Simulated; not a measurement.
# BClH6N2: the cost of one run

Program: an electronic-structure code. Level of theory: RKS PBE/6-31G*. These are calculated values, not measurements.

## (1) The system as given

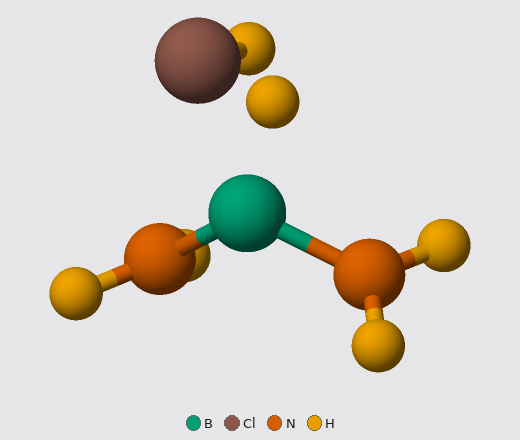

Start, viewed from a chosen angle; boron teal, chlorine brown, nitrogen orange, hydrogen amber.

Coordinates:

```xyz
10

B     0.0000    0.0000    0.0000
Cl    0.0000    0.0000    2.2100
N     1.3423    0.0000   -0.7750
H     1.8089   -0.9179   -1.0268
H     1.7937    0.9179   -1.0532
N    -1.3423    0.0000   -0.7750
H    -2.0112   -0.8164   -0.6764
H    -1.5914    0.8164   -1.4036
H    -0.1864    1.4017    0.4698
H    -0.1660    1.2482    1.3665
```

## (2) A restrained relaxation towards end A

Springs on the bonds that form and break draw the guess towards this end; the thresholds are loose.

input.yaml

```yaml
crystal:
  periodic: [false, false, false]
  atoms:
    - { symbol: B, position_ang: [0.0, 0.0, 0.0] }
    - { symbol: Cl, position_ang: [0.0, 0.0, 2.21] }
    - { symbol: "N", position_ang: [1.3423, 0.0, -0.775] }
    - { symbol: H, position_ang: [1.8089, -0.9179, -1.0268] }
    - { symbol: H, position_ang: [1.7937, 0.9179, -1.0532] }
    - { symbol: "N", position_ang: [-1.3423, 0.0, -0.775] }
    - { symbol: H, position_ang: [-2.0112, -0.8164, -0.6764] }
    - { symbol: H, position_ang: [-1.5914, 0.8164, -1.4036] }
    - { symbol: H, position_ang: [-0.1864, 1.4017, 0.4698] }
    - { symbol: H, position_ang: [-0.166, 1.2482, 1.3665] }
basis:
  gaussian: { orbitals: "6-31G*" }
hamiltonian:
  xc: pbe
relax:
  f_tol: 0.15
  max_steps: 25
  restrain:
    - { distance: [0, 8], at: 2.39, k: 30.0 }
    - { distance: [9, 1], at: 2.57, k: 30.0 }
    - { distance: [0, 1], at: 1.86, k: 30.0 }
    - { distance: [9, 8], at: 0.66, k: 30.0 }
```

Run with:

```sh
> dft run input.yaml --threads 1 --pin off --max-ram 2048MiB --backend cpu --events-out ev --progress --plain --runs-dir out
```

What time and memory should one allow on 1 thread of Arm Neoverse V2, shared host?

About 36 s, with a peak of 0.12 GiB.
